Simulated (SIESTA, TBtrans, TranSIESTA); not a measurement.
**Transport through 7 atomic layers of GaSb(001), Sb-terminated, between W(100) leads (relaxed at zero bias, lead layers held)**

Which level of theory is enough for the transmission of 7 atomic layers of GaSb(001), Sb-terminated, between W(100) leads (relaxed at zero bias, lead layers held)? The current runs along the third cell vector; the first and last atoms are layers of the leads.

Main program and level: SIESTA 5.4.2, TranSIESTA 5.4.2 and TBtrans 5.4.2; PBE, numerical atomic orbitals (DZP), PseudoDojo norm-conserving files converted to PSML; other levels are named step by step, in the first sound run; inputs show where later runs differ.

**1. The structure**

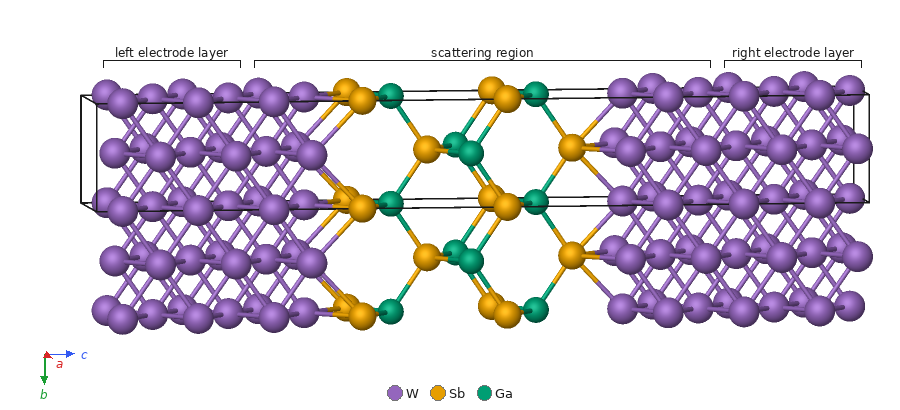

Start, viewed from the side, with the c axis across the page; tungsten purple, antimony orange, gallium teal. 1×2×1 cells are drawn. Some periodic images of atoms are drawn too.

The cell holds 33 atoms: 26 W, 4 Sb and 3 Ga. Its edges and angles: a = 4.497 Å, b = 4.497 Å, c = 32.460 Å, α = 90.0°, β = 90.0°, γ = 90.0°. Regions: left electrode layer, 8 atoms (8 W); scattering region, 17 atoms (10 W, 4 Sb and 3 Ga); right electrode layer, 8 atoms (8 W). The structure's axis is c.

**2. Relaxation with the leads held**

The cell was put together by a script, and a conductance hangs on how the channel binds, so the channel relaxes first, in a cell of fixed length. The input lists the atoms that are held; the electrode layers are among them, since they must match the electrode run.

RELAX.fdf reads:

```
SystemLabel RELAX
NumberOfAtoms 33
NumberOfSpecies 3
%block ChemicalSpeciesLabel
  1 74 W
  2 51 Sb
  3 31 Ga
%endblock ChemicalSpeciesLabel
LatticeConstant 1.0 Ang
%block LatticeVectors
  4.497199 0.000000 0.000000
  0.000000 4.497199 0.000000
  0.000000 0.000000 32.459821
%endblock LatticeVectors
AtomicCoordinatesFormat Ang
%block AtomicCoordinatesAndAtomicSpecies
  0.000000 0.000000 0.795000 1
  2.248600 2.248600 0.795000 1
  2.248600 0.000000 2.385000 1
  0.000000 2.248600 2.385000 1
  0.000000 0.000000 3.975000 1
  2.248600 2.248600 3.975000 1
  2.248600 0.000000 5.565000 1
  0.000000 2.248600 5.565000 1
  0.000000 0.000000 7.155000 1
  2.248600 2.248600 7.155000 1
  2.248600 0.000000 8.745000 1
  0.000000 2.248600 8.745000 1
  0.000000 0.000000 10.864410 2
  2.248600 0.000000 12.387910 3
  2.248600 2.248600 13.911410 2
  0.000000 2.248600 15.434910 3
  0.000000 0.000000 16.958410 2
  2.248600 0.000000 18.481910 3
  2.248600 2.248600 20.005410 2
  2.248600 0.000000 22.124821 1
  0.000000 2.248600 22.124821 1
  0.000000 0.000000 23.714821 1
  2.248600 2.248600 23.714821 1
  2.248600 0.000000 25.304821 1
  0.000000 2.248600 25.304821 1
  0.000000 0.000000 26.894821 1
  2.248600 2.248600 26.894821 1
  2.248600 0.000000 28.484821 1
  0.000000 2.248600 28.484821 1
  0.000000 0.000000 30.074821 1
  2.248600 2.248600 30.074821 1
  2.248600 0.000000 31.664821 1
  0.000000 2.248600 31.664821 1
%endblock AtomicCoordinatesAndAtomicSpecies
XC.Functional GGA
XC.Authors PBE
PAO.BasisSize DZP
PAO.EnergyShift 0.01 Ry
PAO.SplitNorm 0.15
Mesh.Cutoff 250 Ry
ElectronicTemperature 800 K
Spin non-polarized
MaxSCFIterations 70
SCF.MustConverge true
SCF.DM.Tolerance 0.001
SCF.H.Tolerance 0.01 eV
SCF.Mixer.Method Pulay
SCF.Mixer.Weight 0.05
SCF.Mixer.History 10
WriteMullikenPop 1
%block kgrid.MonkhorstPack
  4 0 0 0.0
  0 4 0 0.0
  0 0 1 0.0
%endblock kgrid.MonkhorstPack
Diag.ParallelOverK true
MD.TypeOfRun Broyden
MD.Steps 16
MD.MaxForceTol 0.08 eV/Ang
MD.MaxDispl 0.15 Ang
Geometry.Must.Converge false
WriteForces true
WriteMDXmol true
%block Geometry.Constraints
  atom [1 -- 8]
  atom [26 -- 33]
%endblock Geometry.Constraints
```

The run is started by

```sh
$ OMP_NUM_THREADS=1 mpirun -n 4 siesta RELAX.fdf > relax.out
```

The program printed:

```text
[set-up: chosen lines alone; mixer, timer, moment and ruler lines and repeats of a warning are left out throughout]
                           *  WELCOME TO SIESTA  *
reinit: Reading from file RELAX.fdf
reinit: System Label: RELAX
Semicore shell(s) with  8 electrons included in the valence for W
Semicore shell(s) with 10 electrons included in the valence for Sb
Semicore shell(s) with 10 electrons included in the valence for Ga
%block PAO.Basis                 # Define Basis set
# WARNING: This information might be incomplete!
W                     5                    # Species label, number of l-shells
 n=5   0   1                         # n, l, Nzeta
   2.777
   1.000
 n=6   0   2                         # n, l, Nzeta
   6.681      4.937
   1.000      1.000
 n=5   1   1                         # n, l, Nzeta
   3.293
   1.000
 n=6   1   1                         # n, l, Nzeta
   6.681
   1.000
 n=5   2   2                         # n, l, Nzeta
   5.647      3.913
   1.000      1.000
Sb                    4                    # Species label, number of l-shells
 n=5   0   2                         # n, l, Nzeta
   5.307      3.824
   1.000      1.000
 n=5   1   2                         # n, l, Nzeta
   6.817      4.987
   1.000      1.000
 n=4   2   1                         # n, l, Nzeta
   3.101
   1.000
 n=5   2   1                         # n, l, Nzeta
   6.817
   1.000
Ga                    4                    # Species label, number of l-shells
 n=4   0   2                         # n, l, Nzeta
   5.761      4.135
   1.000      1.000
 n=4   1   2                         # n, l, Nzeta
   7.969      5.866
   1.000      1.000
 n=3   2   1                         # n, l, Nzeta
   3.094
   1.000
 n=4   2   1                         # n, l, Nzeta
   7.969
   1.000
%endblock PAO.Basis
siesta: System type = bulk
initatomlists: Number of atoms, orbitals, and projectors:     33   620   958
redata: Spin configuration                          = none
redata: Mesh Cutoff                                 =   250.0000 Ry
redata: Max. number of SCF Iter                     =       70
Total number of electrons:   463.000000
siesta: k-grid: Number of k-points = 11
  [ 1 -- 8 ]
  [ 26 -- 33 ]
                        Begin Broyden opt. move =      0
Attempting to read DM from file... Failed...
InitMesh: MESH = 48 x 48 x 320 = 737280
InitMesh: Mesh cutoff (required, used) =   250.000   268.602 Ry
[...]
iscf     Eharris(eV)        E_KS(eV)     FreeEng(eV)     dDmax    Ef(eV) dHmax(eV)
   scf:    1   -69387.843712   -69655.326882   -69655.563778  1.063891 -2.345849 54.639868
   scf:    2   -62266.720812   -67533.499204   -67533.885554  0.679569 -2.854665273.064622
   scf:    3   -69249.824220   -69732.775071   -69733.025918  0.716722 -2.595614 35.439613
   scf:    4   -69770.090938   -69756.586950   -69756.878573  0.057840 -2.603182 16.021572
   scf:    5   -69759.003456   -69763.593924   -69763.918854  0.109923 -2.755107  8.581655
   scf:    6   -69765.174192   -69765.286253   -69765.605329  0.047698 -2.838609 11.941370
   scf:    7   -69771.290231   -69771.254265   -69771.542898  0.143539 -3.160431  4.007402
   scf:    8   -69765.520954   -69770.559039   -69770.891201  0.097880 -3.176836  9.156135
   scf:    9   -69772.774150   -69772.066317   -69772.400060  0.011364 -3.180850  5.959323
   scf:   10   -69769.940450   -69772.110243   -69772.412954  0.042129 -3.272133  6.503185
   scf:   11   -69773.631142   -69773.335953   -69773.643836  0.013982 -3.275385  0.875311
   scf:   12   -69773.370032   -69773.372408   -69773.684011  0.005058 -3.268209  0.422498
[... 115 or more further cycles, with the geometry moves between them ...]
   scf:    6   -69774.493164   -69774.493030   -69774.719253  0.000500 -3.298495  0.036350
   scf:    7   -69774.493138   -69774.493092   -69774.719291  0.000102 -3.298483  0.027196
   scf:    8   -69774.493278   -69774.493194   -69774.719324  0.000230 -3.298591  0.014379
   scf:    9   -69774.493264   -69774.493233   -69774.719332  0.000111 -3.298684  0.007382
SCF Convergence by DM+H criterion
max |DM_out - DM_in|         :     0.0001109351
max |H_out - H_in|      (eV) :     0.0073820696
SCF cycle converged after 9 iterations
[...]
siesta: E_KS(eV) =           -69774.4932
[...]
Max    0.088907    constrained
[...]
Begin Broyden opt. move =     11
[...]
InitMesh: MESH = 48 x 48 x 320 = 737280
InitMesh: Mesh cutoff (required, used) =   250.000   268.602 Ry
[...]
iscf     Eharris(eV)        E_KS(eV)     FreeEng(eV)     dDmax    Ef(eV) dHmax(eV)
   scf:    1   -69774.151963   -69774.347439   -69774.572779  0.007460 -3.305047  2.133606
   scf:    2   -60726.798969   -66764.507703   -66764.835650  0.737977 -2.997891315.618497
   scf:    3   -69786.218947   -69774.431487   -69774.658795  0.735945 -3.296221  1.463085
   scf:    4   -69774.437898   -69774.483851   -69774.710238  0.003337 -3.297937  0.616533
   scf:    5   -69774.492999   -69774.492646   -69774.719154  0.001425 -3.298032  0.170769
   scf:    6   -69774.493855   -69774.493590   -69774.720105  0.000502 -3.297889  0.047147
   scf:    7   -69774.493685   -69774.493660   -69774.720171  0.000147 -3.297788  0.023493
   scf:    8   -69774.493788   -69774.493730   -69774.720201  0.000203 -3.297851  0.009896
SCF Convergence by DM+H criterion
max |DM_out - DM_in|         :     0.0002027906
max |H_out - H_in|      (eV) :     0.0098964004
SCF cycle converged after 8 iterations
[...]
siesta: E_KS(eV) =           -69774.4937
[...]
Max    0.071509    constrained
[...]
outcoor: Relaxed atomic coordinates (Ang):
[...]
siesta: Final energy (eV):
siesta:  Band Struct. =  -13604.895707
siesta:       Kinetic =   25225.328794
siesta:       Hartree =   68522.185013
siesta:         Edftu =       0.000000
siesta:       Eso     =       0.000000
siesta:    Ext. field =       0.000000
siesta:         Exch. =  -14867.704078
siesta:         Corr. =   -1022.114429
siesta:     Bulk bias =       0.000000
siesta:   Exch.-corr. =  -15889.818507
siesta:  Ion-electron = -165213.786088
siesta:       Ion-ion =   17581.597057
siesta:       Ekinion =       0.000000
siesta: D3 dispersion =       0.000000
siesta:         Total =  -69774.493730
siesta:         Fermi =      -3.297851
[...]
WARNING: BASIS_ENTHALPY and BASIS_HARRIS_ENTHALPY files are deprecated. They will be removed in future releases.
[...]
Job completed
Job completed
```

Wall time 14 min (4 MPI ranks of Arm Neoverse V1, shared host); peak memory 1.6 GiB.

Relaxation path:

| step | energy less that of the first step (eV) |
| --- | --- |
| 1 | 0.0000 |
| 2 | -0.2674 |
| 3 | -0.7487 |
| 4 | -0.9340 |
| 5 | -0.9795 |
| 6 | -1.0248 |
| 7 | -1.0256 |
| 8 | -1.0445 |
| 9 | -1.1104 |
| 10 | -1.1109 |
| 11 | -1.1111 |

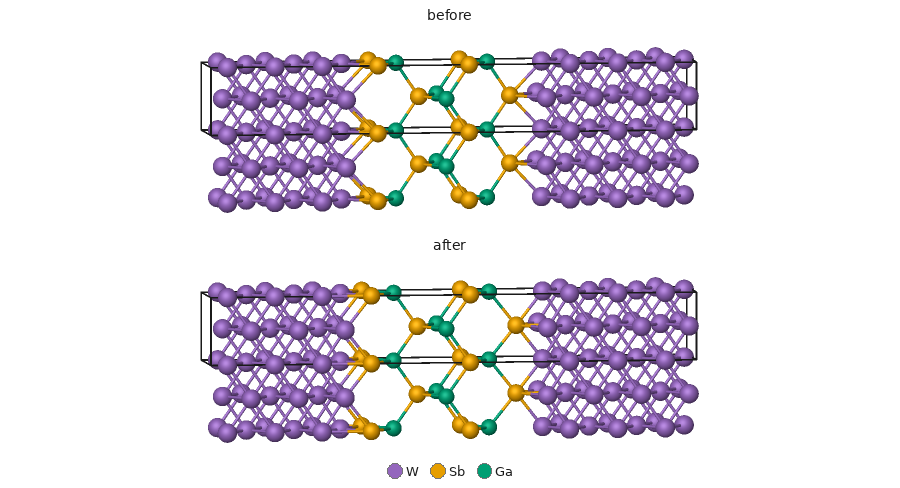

The structure before and after the relaxation, drawn at the same scale.

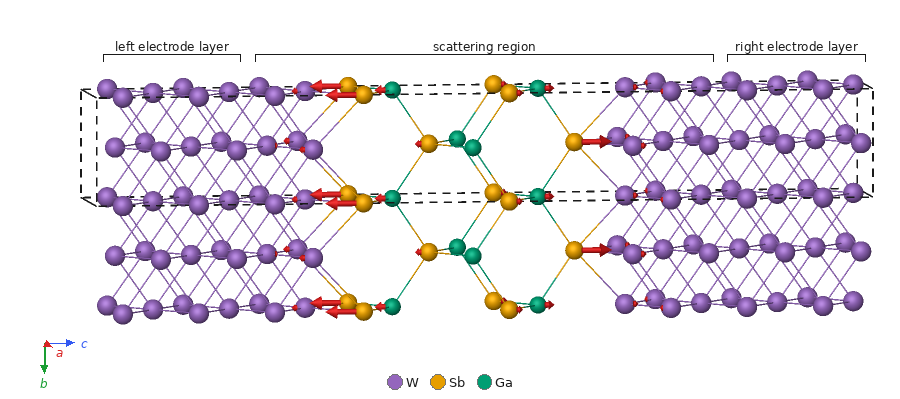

Displacements in the relaxation, exaggerated; the longest in the cell stands for 0.44 Å. 1×2×1 cells are drawn. Some periodic images of atoms are drawn too.

The atoms that moved most (Å):

| atom | dx | dy | dz | length |
| --- | --- | --- | --- | --- |
| Sb13 | 0.000 | 0.000 | -0.438 | 0.438 |
| Sb19 | 0.000 | 0.000 | 0.423 | 0.423 |
| Ga14 | 0.000 | 0.000 | -0.153 | 0.153 |
| Ga18 | 0.000 | 0.000 | 0.134 | 0.134 |
| Sb15 | 0.000 | 0.000 | -0.088 | 0.088 |
| Sb17 | 0.000 | 0.000 | 0.085 | 0.085 |
| W12 | 0.000 | 0.000 | -0.084 | 0.084 |
| W21 | 0.000 | 0.000 | 0.076 | 0.076 |

The relaxed structure:

```xyz
33
Lattice="4.4972 0.0000 0.0000 0.0000 4.4972 0.0000 0.0000 0.0000 32.4598" Properties=species:S:1:pos:R:3 pbc="T T T"
W     0.0000    0.0000    0.7950
W     2.2486    2.2486    0.7950
W     2.2486    0.0000    2.3850
W     0.0000    2.2486    2.3850
W     0.0000    0.0000    3.9750
W     2.2486    2.2486    3.9750
W     2.2486    0.0000    5.5650
W     0.0000    2.2486    5.5650
W     0.0000    0.0000    7.1376
W     2.2486    2.2486    7.1898
W     2.2486    0.0000    8.6704
W     0.0000    2.2486    8.6614
Sb    0.0000    0.0000   10.4268
Ga    2.2486    0.0000   12.2352
Sb    2.2486    2.2486   13.8232
Ga    0.0000    2.2486   15.4335
Sb    0.0000    0.0000   17.0437
Ga    2.2486    0.0000   18.6156
Sb    2.2486    2.2486   20.4285
W     2.2486    0.0000   22.1950
W     0.0000    2.2486   22.2008
W     0.0000    0.0000   23.6754
W     2.2486    2.2486   23.7302
W     2.2486    0.0000   25.3059
W     0.0000    2.2486   25.3060
W     0.0000    0.0000   26.8948
W     2.2486    2.2486   26.8948
W     2.2486    0.0000   28.4848
W     0.0000    2.2486   28.4848
W     0.0000    0.0000   30.0748
W     2.2486    2.2486   30.0748
W     2.2486    0.0000   31.6648
W     0.0000    2.2486   31.6648
```

Numbers from this step:

```
free energy                            : -69774.7202 eV
Fermi energy                           : -3.298 eV
orbitals                               : 620
largest force component on a free atom : 0.07151 eV/Å
geometry steps                         : 12
```

The path lists 11 of the run's 12 geometries; the energy of the last one is missing from the table. From the first geometry to the last the energy changes by -1.11 eV.

**3. Bulk run of the lead**

This step: PBE, numerical atomic orbitals (DZP), PseudoDojo norm-conserving files converted to PSML; periodic bulk run (SIESTA 5.4.2).

System of this step: principal layer of the lead. The structure is cubic, space group Im-3m (No. 229). The conventional cell has a = 3.180 Å, b = 3.180 Å, c = 3.180 Å, α = 90.00°, β = 90.00°, γ = 90.00°. Nearest to W lie 8 W at 2.75 Å.

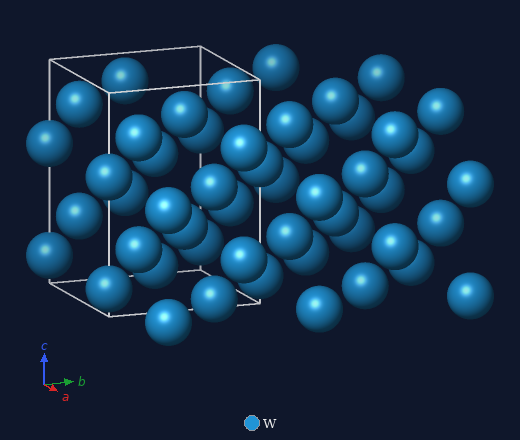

The cell of this step (tungsten blue). 2×2×1 cells are drawn. Some periodic images of atoms are drawn too.

The half-infinite leads enter through self-energies, which come from the Hamiltonian of one bulk principal layer. This run also gives the lead's Fermi level, to which the junction is matched.

ELEC.fdf reads:

```
SystemLabel ELEC
NumberOfAtoms 8
NumberOfSpecies 3
%block ChemicalSpeciesLabel
  1 74 W
  2 51 Sb
  3 31 Ga
%endblock ChemicalSpeciesLabel
LatticeConstant 1.0 Ang
%block LatticeVectors
  4.497199 0.000000 0.000000
  0.000000 4.497199 0.000000
  0.000000 0.000000 6.360000
%endblock LatticeVectors
AtomicCoordinatesFormat Ang
%block AtomicCoordinatesAndAtomicSpecies
  0.000000 0.000000 0.795000 1
  2.248600 2.248600 0.795000 1
  2.248600 0.000000 2.385000 1
  0.000000 2.248600 2.385000 1
  0.000000 0.000000 3.975000 1
  2.248600 2.248600 3.975000 1
  2.248600 0.000000 5.565000 1
  0.000000 2.248600 5.565000 1
%endblock AtomicCoordinatesAndAtomicSpecies
XC.Functional GGA
XC.Authors PBE
PAO.BasisSize DZP
PAO.EnergyShift 0.01 Ry
PAO.SplitNorm 0.15
Mesh.Cutoff 300 Ry
ElectronicTemperature 300 K
Spin non-polarized
MaxSCFIterations 200
SCF.MustConverge true
SCF.DM.Tolerance 0.0001
SCF.H.Tolerance 0.001 eV
SCF.Mixer.Method Pulay
SCF.Mixer.Weight 0.05
SCF.Mixer.History 10
WriteMullikenPop 1
%block kgrid.MonkhorstPack
  6 0 0 0.0
  0 6 0 0.0
  0 0 16 0.0
%endblock kgrid.MonkhorstPack
Diag.ParallelOverK true
TS.HS.Save true
TS.DE.Save true
```

The run is started by

```sh
$ OMP_NUM_THREADS=1 mpirun -n 4 siesta ELEC.fdf > dzp.lead.out
```

The program printed:

```text
[set-up: chosen lines alone; mixer, timer, moment and ruler lines and repeats of a warning are left out throughout]
                           *  WELCOME TO SIESTA  *
reinit: Reading from file ELEC.fdf
reinit: System Label: ELEC
Semicore shell(s) with  8 electrons included in the valence for W
Semicore shell(s) with 10 electrons included in the valence for Sb
Semicore shell(s) with 10 electrons included in the valence for Ga
%block PAO.Basis                 # Define Basis set
# WARNING: This information might be incomplete!
W                     5                    # Species label, number of l-shells
 n=5   0   1                         # n, l, Nzeta
   2.777
   1.000
 n=6   0   2                         # n, l, Nzeta
   6.681      4.937
   1.000      1.000
 n=5   1   1                         # n, l, Nzeta
   3.293
   1.000
 n=6   1   1                         # n, l, Nzeta
   6.681
   1.000
 n=5   2   2                         # n, l, Nzeta
   5.647      3.913
   1.000      1.000
Sb                    4                    # Species label, number of l-shells
 n=5   0   2                         # n, l, Nzeta
   5.307      3.824
   1.000      1.000
 n=5   1   2                         # n, l, Nzeta
   6.817      4.987
   1.000      1.000
 n=4   2   1                         # n, l, Nzeta
   3.101
   1.000
 n=5   2   1                         # n, l, Nzeta
   6.817
   1.000
Ga                    4                    # Species label, number of l-shells
 n=4   0   2                         # n, l, Nzeta
   5.761      4.135
   1.000      1.000
 n=4   1   2                         # n, l, Nzeta
   7.969      5.866
   1.000      1.000
 n=3   2   1                         # n, l, Nzeta
   3.094
   1.000
 n=4   2   1                         # n, l, Nzeta
   7.969
   1.000
%endblock PAO.Basis
siesta: System type = bulk
initatomlists: Number of atoms, orbitals, and projectors:      8   152   256
redata: Spin configuration                          = none
redata: Mesh Cutoff                                 =   300.0000 Ry
redata: Max. number of SCF Iter                     =      200
Total number of electrons:   112.000000
siesta: k-grid: Number of k-points = 312
Attempting to read DM from file... Failed...
InitMesh: MESH = 48 x 48 x 72 = 165888
InitMesh: Mesh cutoff (required, used) =   300.000   314.848 Ry
[...]
iscf     Eharris(eV)        E_KS(eV)     FreeEng(eV)     dDmax    Ef(eV) dHmax(eV)
   scf:    1   -16476.007935   -16500.896190   -16500.900417  1.044238 -1.955937  5.315237
   scf:    2   -16502.315312   -16501.611034   -16501.615949  0.023557 -2.026431  4.903682
   scf:    3   -16508.234701   -16505.693063   -16505.698401  0.251295 -2.965513  0.025599
   scf:    4   -16505.693938   -16505.694057   -16505.699251  0.006399 -2.942671  0.096520
   scf:    5   -16505.695919   -16505.695063   -16505.700224  0.009257 -2.963990  0.009950
   scf:    6   -16505.695061   -16505.695062   -16505.700224  0.000090 -2.963917  0.010441
   scf:    7   -16505.695079   -16505.695072   -16505.700236  0.000881 -2.967606  0.000272
   scf:    8   -16505.695072   -16505.695072   -16505.700236  0.000012 -2.967636  0.000286
SCF Convergence by DM+H criterion
max |DM_out - DM_in|         :     0.0000118398
max |H_out - H_in|      (eV) :     0.0002859926
SCF cycle converged after 8 iterations
[...]
siesta: E_KS(eV) =           -16505.6951
[...]
Max    0.000010    constrained
[...]
siesta: Final energy (eV):
siesta:  Band Struct. =   -3528.795237
siesta:       Kinetic =    4407.128239
siesta:       Hartree =    1755.997812
siesta:         Edftu =       0.000000
siesta:       Eso     =       0.000000
siesta:    Ext. field =       0.000000
siesta:         Exch. =   -3359.630577
siesta:         Corr. =    -244.122863
siesta:     Bulk bias =       0.000000
siesta:   Exch.-corr. =   -3603.753441
siesta:  Ion-electron =   -8968.700015
siesta:       Ion-ion =  -10096.367668
siesta:       Ekinion =       0.000000
siesta: D3 dispersion =       0.000000
siesta:         Total =  -16505.695072
siesta:         Fermi =      -2.967636
[...]
WARNING: BASIS_ENTHALPY and BASIS_HARRIS_ENTHALPY files are deprecated. They will be removed in future releases.
[...]
Mulliken Atomic Populations:
Atom #   charge [q] valence [e]  Species
     1    -0.000000   14.000000  W
     2     0.000001   13.999999  W
     3    -0.000000   14.000000  W
     4    -0.000000   14.000000  W
     5    -0.000000   14.000000  W
     6     0.000001   13.999999  W
     7    -0.000000   14.000000  W
     8    -0.000000   14.000000  W
--------------------
 Total     0.000000
[...]
Job completed
Job completed
```

Wall time 26 s (4 MPI ranks); peak memory 0.88 GiB.

Numbers from this step:

| Quantity | Value |
| --- | --- |
| free energy | -16505.7002 eV |
| Fermi energy | -2.968 eV |
| orbitals | 152 |
| largest coupling past the next principal layer | 0 eV |

SIESTA lists orbital radii in bohr. The longest on the lead's atoms, 6.68 bohr, is 3.54 Å, so two such orbitals overlap up to 7.07 Å; the nearest atoms of layers two apart are 8.26 Å apart. The projectors of the pseudopotentials let the Hamiltonian reach a little farther than the overlap.

A principal layer may touch only the next one. The stored Hamiltonian has no element past the next layer.

(Continued in part 2 of 4.)

[Logs are printed without paths, hosts, clocks, repeated set-up lines and the standing remarks that a program may print on its own settings, such as how far it seeks lower states.]

[Hosts, paths, dates, database ids (printed as entryN), source tags and the programs' standing remarks are cut or masked in the printed files.]

[The hand estimate by Mott's formula is printed only where it lies within 25 % of the full integral.]
